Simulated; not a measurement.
## Rh(100) / 3 layers Pd(100) / Rh(100): conductance against the set of pseudopotentials

A convergence study of Rh(100) / 3 layers Pd(100) / Rh(100) over the set of pseudopotentials.

Calculated with the unnamed code; unnamed-code plane-wave DFT, PBE, norm-conserving files; ballistic transport by layer matching (Landauer), zero bias, in the first sound run; inputs show where later runs differ.

### Step 1. Set-up

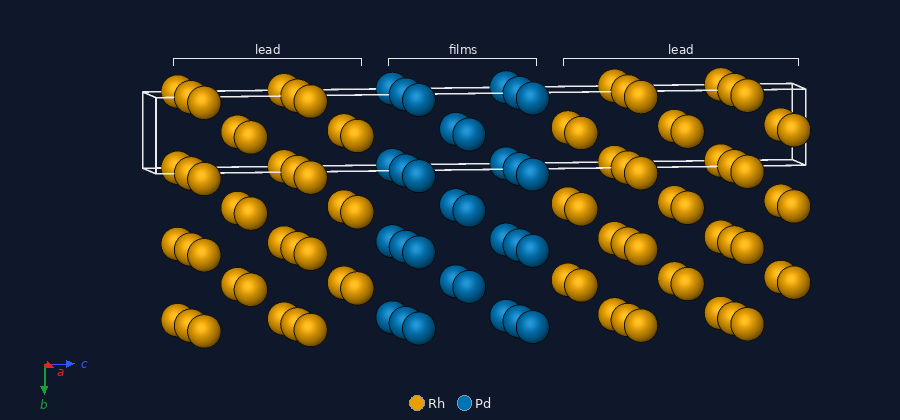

The starting structure, seen from the side, with the c axis across the page (rhodium orange, palladium blue). 2×3×1 cells are drawn. Some periodic images of atoms are drawn too.

The cell holds 12 atoms: 9 Rh and 3 Pd. Cell: a = 2.689 Å, b = 2.689 Å, c = 23.218 Å, α = 90.0°, β = 90.0°, γ = 90.0°. It derives from Rh and Pd. Regions: lead, 9 atoms (9 Rh); films, 3 atoms (3 Pd). The structure is stacked along c, and the current runs across the ab planes.

### Step 2. Rung 1

This rung of a ladder sets the set of pseudopotentials to jth, with a cutoff of 2100 eV. Energies from -0.27 to 0.27 eV in steps of 0.036 eV cover the slope of the Fermi function at 300 K, so the program can form a conductance.

The input, input.yaml:

```yaml
crystal:
  lattice:
    - [2.6891977995, 0.0, 0.0]
    - [0.0, 2.6891977995, 0.0]
    - [0.0, 0.0, 23.2177119129]
  atoms:
    - { symbol: Rh, position: [0.0, 0.0, 0.0409504177] }
    - { symbol: Rh, position: [0.5, 0.5, 0.122851253] }
    - { symbol: Rh, position: [0.0, 0.0, 0.2047520883] }
    - { symbol: Rh, position: [0.5, 0.5, 0.2866529236] }
    - { symbol: Pd, position: [0.0, 0.0, 0.371418755] }
    - { symbol: Pd, position: [0.5, 0.5, 0.4590495823] }
    - { symbol: Pd, position: [0.0, 0.0, 0.5466804097] }
    - { symbol: Rh, position: [0.5, 0.5, 0.631446241] }
    - { symbol: Rh, position: [0.0, 0.0, 0.7133470764] }
    - { symbol: Rh, position: [0.5, 0.5, 0.7952479117] }
    - { symbol: Rh, position: [0.0, 0.0, 0.877148747] }
    - { symbol: Rh, position: [0.5, 0.5, 0.9590495823] }
kpoints:
  mp_grid: { grid: [12, 12, 2] }
hamiltonian:
  xc: pbe
  pseudopotentials: { kind: paw, source: jth }
scf:
  occupations: { method: fermi_dirac, width: 0.1 }
output:
  transmission:
    leads: [[0, 1]]
    kmesh: [18, 18]
    e_range: [-0.27, 0.27]
    de: 0.036
```

Started as:

```
dft run input.yaml --threads 4 --pin off --max-ram 8192MiB --backend cpu --events-out ev --progress --plain --runs-dir out
```

Numbers of over 12 decimals in the logs are rounded to 6 here.

The log of the run:

```text
Warning: <dir> the checks of this Rh dataset prove no rule for summing its radial tables, as where they were carried onto another mesh than they were made on, and Gregory's rule is taken, under which a leading mesh point left out moves its sums only by what lay on the interval it spanned. That does not make them correct, and they differ from Quantum ESPRESSO's on this file; a re-export a fraction of a mesh step off can move them. hamiltonian.pseudopotentials.radial_quadrature: simpson_from_first_knot sums it by `pw.x`'s rule; on a PAW file no value gives `pw.x`'s numbers. What more to know: hamiltonian.pseudopotentials.radial_quadrature, in the input reference
Warning: <dir> the checks of this Pd dataset prove no rule for summing its radial tables, as where they were carried onto another mesh than they were made on, and Gregory's rule is taken, under which a leading mesh point left out moves its sums only by what lay on the interval it spanned. That does not make them correct, and they differ from Quantum ESPRESSO's on this file; a re-export a fraction of a mesh step off can move them. hamiltonian.pseudopotentials.radial_quadrature: simpson_from_first_knot sums it by `pw.x`'s rule; on a PAW file no value gives `pw.x`'s numbers. What more to know: hamiltonian.pseudopotentials.radial_quadrature, in the input reference
Engine: dft, aarch64-unknown-linux-gnu
Pseudopotentials: kind: paw
Pseudopotential: Rh, paw, valence charge 17, recommended cutoff 2100 eV (normal), Rh.paw
Pseudopotential: Pd, paw, valence charge 18, recommended cutoff 1110 eV (normal), Pd.paw
Functional definition: PBE
  parameter kappa = 0.804
  parameter beta = 0.066725
  exchange = pbe_x(kappa = kappa, mu = beta*pi^2/3)
  correlation = pbe_c(beta = beta)
Crystal: 12 atoms, lattice volume = 167.905 Å³
Basis set: ecut = 2100 eV, 36537 PW (Γ)
Bands: 125, of which v1, the nominal top of the filled ones, is band 104 counted from 1 (103 counted from 0)
Symmetry: 16 space group operations
Space group: P4/mmm (ITA 123), of the structure as read, at distance tolerance 5.5e-5 Å
k-points: 56 of 288
Non-local potential: Rh, projectors of the file, l = 0: 2, l = 1: 2, l = 2: 2
Non-local potential: Pd, projectors of the file, l = 0: 2, l = 1: 2, l = 2: 2
PAW form: soft (Blöchl's): semilocal exchange-correlation on the pseudo side does not see the compensation charge
PAW one-centre angular grid: Rh, 590 points (default); XC on 64 Gauss nodes
PAW one-centre angular grid: Pd, 590 points (default); XC on 134 of its mesh's 942 points in the sphere
Initial density: superposition of atomic densities (chi_scale 0.1, normalization cell, long waves of neutral atoms (reshape's long-wave potential 3.80 eV rms, cloud 2.81 Å wide))
Initial wavefunctions: pseudopotential atomic-orbital guess
[...]
SCF iter   5: F=—  HF=-78472.210597 eV  |F-HF|=—  |Δ(HF+E_count)|=   1.57e-3  Δρ=1.08e-3  dr2=1.23e-2  ethr=1.03e-4  ⟨swp⟩=1.0  Hψ=6679  notcnv=0  defer=304
SCF iter   6: F=—  HF=-78472.210668 eV  |F-HF|=—  |Δ(HF+E_count)|=   7.14e-5  Δρ=6.47e-4  dr2=1.17e-2  ethr=5.92e-6  ⟨swp⟩=1.9  Hψ=7256  notcnv=0  defer=304
SCF iter   7: F=—  HF=-78472.210649 eV  |F-HF|=—  |Δ(HF+E_count)|=   1.95e-5  Δρ=1.42e-4  dr2=5.18e-4  ethr=5.65e-6  ⟨swp⟩=1.0  Hψ=6679  notcnv=0  defer=304
SCF iter   8: F=—  HF=-78472.210650 eV  |F-HF|=—  |Δ(HF+E_count)|=   1.55e-6  Δρ=3.57e-5  dr2=6.59e-6  ethr=2.50e-7  ⟨swp⟩=1.3  Hψ=6791  notcnv=0  defer=304
SCF iter   9: F=—  HF=-78472.210559 eV  |F-HF|=—  |Δ(HF+E_count)|=   9.12e-5  Δρ=2.25e-5  dr2=6.30e-7  ethr=3.18e-9  ⟨swp⟩=2.9  Hψ=13922  notcnv=0  defer=304
SCF iter  10: F=—  HF=-78472.210559 eV  |F-HF|=—  |Δ(HF+E_count)|=   9.97e-8  Δρ=1.07e-5  dr2=7.86e-7  ethr=4.83e-11  ⟨swp⟩=12.8  Hψ=31732  notcnv=0
SCF iter  11: F=-78472.210559 eV  HF=-78472.210559 eV  |F-HF|=6.90e-9  |Δ(HF+E_count)|=   5.51e-8  Δρ=1.59e-6  dr2=8.48e-9  ethr=4.83e-11  ⟨swp⟩=2.0  Hψ=20232  notcnv=0
SCF 1 converged in 11 iterations: F = -78472.210559 eV  dr2 = 8.48e-9
[...]
transmission: 363 of 3575 steps passed
transmission: 715 of 3575 steps passed
[...]
transmission: 3223 of 3575 steps passed
WARN: the run was ended behind the SCF: a stop after 3394 completed steps of the transmission. The result of record stands; what else was asked for is given out only as far as it was finished by then, or is formed of that. The run will not end as completed
SCF converged after 11 iterations
Free energy (F): -78472.210559 eV
Harris-Foulkes:  -78472.210559 eV  (|F-HF|=6.90e-9)
Internal energy: -78471.638778 eV  (E = F + TS)
E sigma→0 (E₀):  -78471.924668 eV
Entropy (-TS):   -0.571781 eV (-47.648 meV/atom)
Fermi energy:    23.241631 eV
--- Per-component energies (eV) ---
  E_band       = -869.008224
  E_kinetic    = 4757.840527
  E_local      = -20172.578318  (includes V_loc(G=0)·N_el)
  E_nonlocal   = 6328.845808
  E_hartree    = 5780.951612
  E_xc         = -1602.336173
  E_vxc        = -2038.246130  (∫ρ·V_xc dr)
  E_paw        = -42743.043996  (= ΣΔE_a)
  E_vpaw       = -1306.769901  (= ΣTr[D̂ρ^β])
  E_aug_tail   = 0.000236  (compensation charges beyond the density's cutoff)
  E_ewald      = -30821.318473
  E_smearing   = -0.571781  (= −TS)
  E_closure    = 0.000000  (closes the sum)
  Σ components = -78472.210559   (vs F -78472.210559, Δ=0.00e0)
--- Band table (eV; the first three rows and the last of 56) ---
  k-point 0: bands = [... 100 lower, 22.6667, 22.7015, 22.7756, 22.7756, 22.8490, 22.8745, 23.1207, 23.3422, ... 17 higher]
  k-point 1: bands = [... 100 lower, 22.6233, 22.7799, 22.9393, 23.0595, 23.0595, 23.0997, 23.3307, 23.3307, ... 17 higher]
  k-point 2: bands = [... 100 lower, 22.5321, 22.5936, 22.6806, 22.8701, 22.9236, 22.9279, 23.1593, 23.1700, ... 17 higher]
  k-point 55: bands = [... 100 lower, 24.2114, 24.2431, 24.2442, 24.2455, 24.2482, 24.2498, 24.4234, 24.4234, ... 17 higher]
Error: SIGTERM received: cancelled by the caller after 3394 completed steps of the transmission, in an analysis behind the self-consistent cycle: that cycle's result was reported, and what else the deck asks for behind it is given out only as far as it was finished by then, or is formed of that: a resume of the run directory makes the rest
```

Run time: 35 min. Hardware: 4 threads of Arm Neoverse V2, shared host; peak memory 6.8 GiB.

The run was cut off at the time limit after its SCF cycle had converged; no result of it is taken.

The program's message: “Error: SIGTERM received: cancelled by the caller after 3394 completed steps of the transmission, in an analysis behind the self-consistent cycle: that cycle's result was reported, and what else the de …”

### Step 3. Rung 2

This rung of a ladder sets the set of pseudopotentials to nc-default, with a cutoff of 1197.3 eV.

This step: unnamed-code plane-wave DFT, PBE, norm-conserving files; ballistic transport by layer matching (Landauer), zero bias (unnamed code).

input.yaml: that of step 2 with these lines changed.

```diff
@@ -22,3 +22,3 @@
   xc: pbe
-  pseudopotentials: { kind: paw, source: jth }
+  pseudopotentials: { kind: nc }
 scf:
```

The log of the run:

```text
[...]
Crystal: 12 atoms, lattice volume = 167.905 Å³
Basis set: ecut = 1197.300995 eV, 15811 PW (Γ)
Bands: 125, of which v1, the nominal top of the filled ones, is band 104 counted from 1 (103 counted from 0)
Symmetry: 16 space group operations
[...]
k-points: 56 of 288
[...]
SCF iter   1: F=—  HF=-39791.165681 eV  |F-HF|=—  |Δ(HF+E_count)|=         —  Δρ=2.69e-1  dr2=2.42e3  ethr=3.10e-3  ⟨swp⟩=10.1  Hψ=33092  notcnv=0  defer=179
[...]
SCF iter  21: F=-39772.891287 eV  HF=-39772.891287 eV  |F-HF|=4.69e-8  |Δ(HF+E_count)|=   1.24e-9  Δρ=3.55e-6  dr2=5.25e-8  ethr=4.83e-11  ⟨swp⟩=18.2  Hψ=32766  notcnv=0
SCF 1 converged in 21 iterations: F = -39772.891287 eV  dr2 = 5.25e-8
transmission: 385 of 3850 steps passed
transmission: 770 of 3850 steps passed
[...]
transmission: 3850 of 3850 steps passed
SCF converged after 21 iterations
Free energy (F): -39772.891287 eV
[...]
Internal energy: -39772.317959 eV  (E = F + TS)
E sigma→0 (E₀):  -39772.604623 eV
Entropy (-TS):   -0.573328 eV (-47.777 meV/atom)
Fermi energy:    21.960884 eV
[...]
--- Band table (eV; the first three rows and the last of 56) ---
  k-point 0: bands = [... 100 lower, 21.3905, 21.4226, 21.4941, 21.4941, 21.5688, 21.5966, 21.8405, 22.0609, ... 17 higher]
  k-point 1: bands = [... 100 lower, 21.3437, 21.5003, 21.6612, 21.7792, 21.7792, 21.8189, 22.0482, 22.0482, ... 17 higher]
  k-point 2: bands = [... 100 lower, 21.2521, 21.3138, 21.3981, 21.5920, 21.6434, 21.6491, 21.8787, 21.8886, ... 17 higher]
  k-point 55: bands = [... 100 lower, 22.9268, 22.9581, 22.9591, 22.9605, 22.9632, 22.9649, 23.1365, 23.1365, ... 17 higher]
--- Transmission ---
  basis      : 177 plane waves across, 70 finite elements along
  points     : 55, standing for a mesh of 18 x 18
  filling    : by the input's occupations and mesh, since the crystals that have channels conduct as metals do. If one of these is a semiconductor, that mesh has misplaced its level
  energies   : 16 from -0.270000 to 0.270000 eV about the Fermi level, 0.036000 eV apart; the leads are filled to 0.000000 eV, and channels, transmission and decay are at 0.018000 eV
  crystal 0  : Rh1, at the sites [0, 1], period 1.9016 Å, over 17.11 Å; its Hamiltonian steps by up to 1.0 meV
    offset         : up to 0.0000 Å between an atom of the period and one for which it stands
    filled         : 9.1 meV under the level at which it is neutral
    channels       : 2.172840e0 a spin
    conductance    : 2.3152e15 S/m² at 300 K; may be off by some 0.0 % by where its bands' edges are placed, 7.8 % from the k-mesh, 0.7 % from the distance to neutral
    slowest decay  : 0.0450 /Å at (0.5000, 0.2778)
  junction   : crystal 0 to crystal 0, 0.00 to 21.32 Å
    transmission   : 9.688719e-1 a spin
    conductance    : 1.0704e15 S/m² at 300 K (1.0171e15 on every other point, 1.0706e15 on every other energy)
    error estimate : 0.0 % from the energy spacing and 0.0 % from band edges of the leads and from resonances (wavevectors taken as independent; lower de), 9.2 % from the k-mesh, 0.7 % from the steps of its leads' Hamiltonians or their offsets (lay more layers), 0.8 % from the distance to neutral
    resistance     : 5.0227e-4 Ω µm² beyond half of each lead's own
```

It took 8.7 min on 4 threads; peak memory 3.5 GiB.

Numbers from this step:

| Quantity | Value |
| --- | --- |
| free energy | -39772.8913 eV |
| energy at zero smearing | -39772.6046 eV |
| Fermi energy | 21.96 eV |
| cell area | 7.232 Å² |
| step of the lead's potential | 1 meV |
| ballistic conductance of the lead | 2.32e15 S/m² |
| estimated errors of the lead's conductance | 0, 7.8, 0.7 % (band edges, k-mesh, distance from neutral) |
| lead conductance per cell | 2.161 G₀ |
| conductance of the junction | 1.07e15 S/m² |
| junction conductance per cell | 0.9991 G₀ |
| estimated errors of the junction's conductance | 0, 0, 9.2, 0.7, 0.8 % (energy step, band edges, k-mesh, leads' steps, distance from neutral) |
| area resistance that the stack adds (contact term taken off, spin by spin) | 0.5023 fΩ m² |

Per spin. Table of transmission, zone mean by energy, zero at the Fermi level:

```
energy (eV)  transmission, zone mean
     -0.270                     1.28
     -0.234                     1.26
     -0.198                     1.25
     -0.162                     1.25
     -0.126                     1.17
     -0.090                     1.12
     -0.054                     1.09
     -0.018                    0.991
      0.018                    0.969
      0.054                    0.945
      0.090                    0.988
      0.126                    0.983
      0.162                    0.956
      0.198                    0.914
      0.234                    0.870
      0.270                    0.848
```

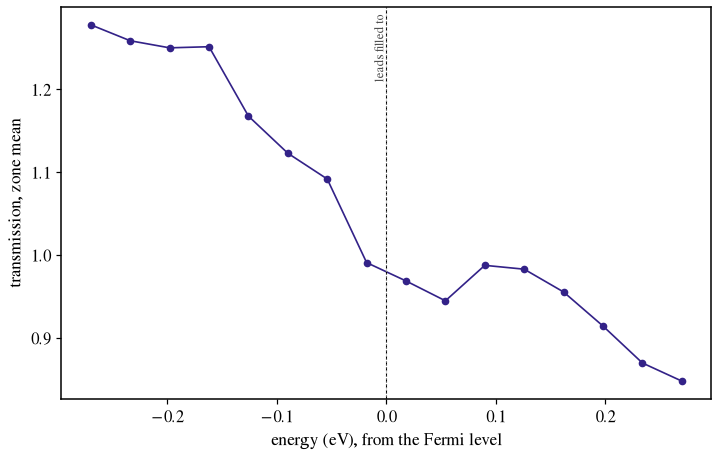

Transmission, zone mean, plotted against energy.

Per spin. Table of open channels, zone mean, lead by energy, zero at the Fermi level:

```
energy (eV)  open channels, zone mean, lead
     -0.270                            2.12
     -0.234                            2.10
     -0.198                            2.10
     -0.162                            2.06
     -0.126                            2.07
     -0.090                            2.16
     -0.054                            2.15
     -0.018                            2.05
      0.018                            2.17
      0.054                            2.25
      0.090                            2.37
      0.126                            2.42
      0.162                            2.38
      0.198                            2.36
      0.234                            2.31
      0.270                            2.36
```

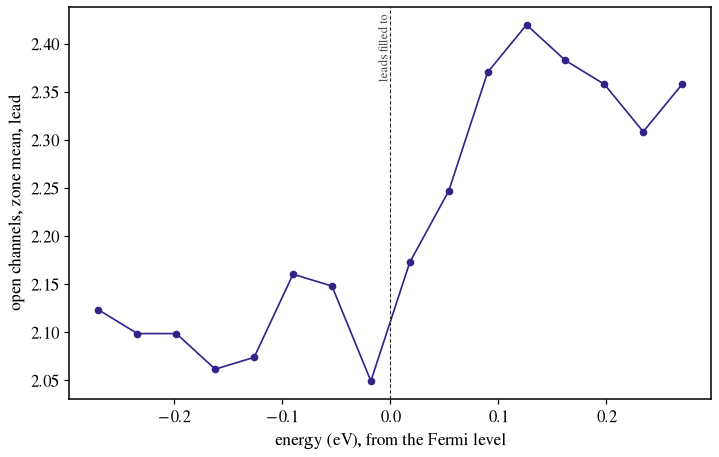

Open channels, zone mean, lead, plotted against energy.

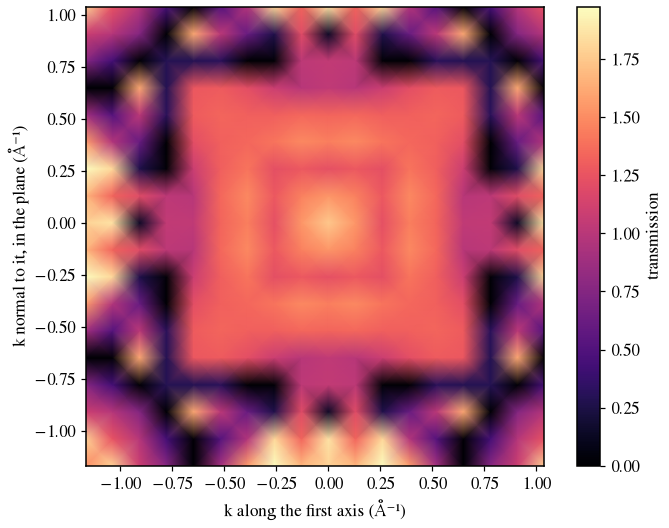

Transmission over k1 and k2. At -0.0180 eV from the Fermi level (the log's summary may quote the solved energy on the other side of it).

The lead's potential steps by 1 meV from period to period, small in itself. The program estimates the junction's conductance to 9.2 % from the k-mesh, 0.8 % from the leads' distance from neutral and 0.7 % from their steps.

By hand: 1/G − 1/G_lead = 1/1.070 − 1/2.315 = 0.502 fΩ m² with G in 10¹⁵ S/m².

### Step 4. Rung 3

This rung of a ladder sets the set of pseudopotentials to nc-standard, with a cutoff of 1197.3 eV.

This step: unnamed-code plane-wave DFT, PBE, norm-conserving files (standard); ballistic transport by layer matching (Landauer), zero bias (unnamed code).

input.yaml: that of step 3 with these lines changed.

```diff
@@ -22,3 +22,3 @@
   xc: pbe
-  pseudopotentials: { kind: nc }
+  pseudopotentials: { kind: nc, accuracy: standard }
 scf:
```

The log of the run:

```text
[...]
Crystal: 12 atoms, lattice volume = 167.905 Å³
Basis set: ecut = 1197.300995 eV, 15811 PW (Γ)
Bands: 125, of which v1, the nominal top of the filled ones, is band 104 counted from 1 (103 counted from 0)
Symmetry: 16 space group operations
[...]
k-points: 56 of 288
[...]
--- Transmission ---
  basis      : 177 plane waves across, 70 finite elements along
  points     : 55, standing for a mesh of 18 x 18
[...]
filled         : 9.5 meV under the level at which it is neutral
    channels       : 2.172840e0 a spin
[...]
slowest decay  : 0.0452 /Å at (0.5000, 0.2778)
  junction   : crystal 0 to crystal 0, 0.00 to 21.32 Å
    transmission   : 9.675597e-1 a spin
[...]
resistance     : 5.0308e-4 Ω µm² beyond half of each lead's own
[key lines of the parts left out:]
SCF converged after 21 iterations
Free energy (F): -39784.967516 eV
Fermi energy:    21.951429 eV
```

Wall time 8.4 min (4 threads); peak memory 3.5 GiB; 29 min of CPU time.

Numbers from this step:

```yaml
free_energy: -39784.9675 eV
energy_at_zero_smearing: -39784.6803 eV
fermi_energy: 21.95 eV
step_of_the_lead_s_potential: 1.1 meV
ballistic_conductance_of_the_lead: 2.31e15 S/m²
lead_conductance_per_cell: 2.160 G₀
junction_conductance_per_cell: 0.9980 G₀
estimated_errors_of_the_junction_s_conductance: 0, 0, 9.2, 0.8, 0.9 % (energy step, band edges, k-mesh, leads' steps, distance from neutral)
area_resistance_that_the_stack_adds_contact_term_taken_off_spin_by_spin: 0.5031 fΩ m²
```

The conductance of the junction is 1.1e15 S/m², 0.11 % under the 1.1e15 S/m² of the last finished run, within the error estimates, leads' steps apart, of 9.2 and 9.2 %.

(Part 1 of 2 ends here.)

[Logs are printed without paths, hosts, clocks, repeated set-up lines and the standing remarks that a program may print on its own settings, such as how far it seeks lower states.]

[Hosts, paths, dates, database ids (printed as entryN), source tags and the programs' standing remarks are cut or masked in the printed files.]
